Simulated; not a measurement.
# CH4Si (triplet): inputs that go wrong at distance C1–H5 along a hydrogen transfer = 1.298 Å

1 input is run for CH4Si (triplet) as typed; the log has to tell whether the result can be used and what must change.

The runs use an electronic-structure code, Gaussian basis; the settings change from run to run.

### Step 1. The system

The geometry derives from fragments relaxed apart (PBE0/def2-TZVP) and kept rigid, so it is no stationary point. A hydrogen atom is moved between rigid fragments.

6 atoms, charge 0, spin multiplicity 3.

Atoms are counted from 1 here; the program's logs count them from 0.

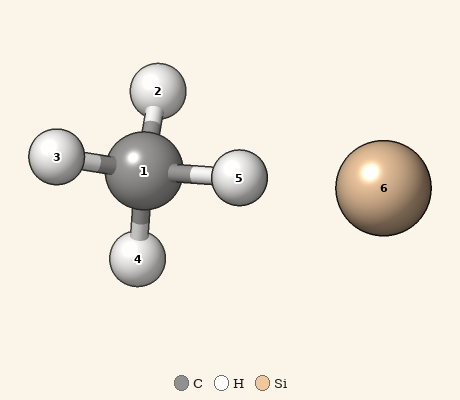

The structure; carbon grey, hydrogen white, silicon light orange; atoms are numbered from 1 in the order of the file.

### Step 2. Try 1

in.yaml reads:

```yaml
crystal:
  periodic: [false, false, false]
  atoms:
    - {symbol: C, position_ang: [-2.078969, 0.000000, 0.000000]}
    - {symbol: H, position_ang: [-2.442175, 1.027301, 0.000000]}
    - {symbol: H, position_ang: [-2.442175, -0.513650, 0.889668]}
    - {symbol: H, position_ang: [-2.442175, -0.513650, -0.889669]}
    - {symbol: H, position_ang: [-0.780969, 0.000000, 0.000000]}
    - {symbol: Si, position_ang: [1.180031, 0.000000, 0.000000]}
basis:
  gaussian: {orbitals: STO-3G}
magnetization: {spin_polarized: false, initial_magnetization: 2}
correlation: {method: fic_mrcisd_q, electrons: valence, active_space: {window: {electrons: 4, orbitals: 4}, states: [{multiplicity: 4, weights: [-1, 1]}]}}
```

The run is started by

```sh
> dft run in.yaml --threads 1 --pin off --events-out ev --progress --plain --max-ram 2393MiB
```

The log of the run:

```text
Error: set 0 asks for 2 states and needs as many positive weights; it has [-1.0, 1.0]
```

It took 0.03 s on 1 thread of Arm Neoverse V2, shared host.

What is wrong: The run was refused. The states' weights or spin are impossible. Cure: give positive weights and a multiplicity that fits.

### Step 3. Summary

```
try                 level    ended                                       cause    time
  1  MRCISD+Q(4,4)/STO-3G  refused  the states' weights or spin are impossible  0.03 s
```

1 refused.
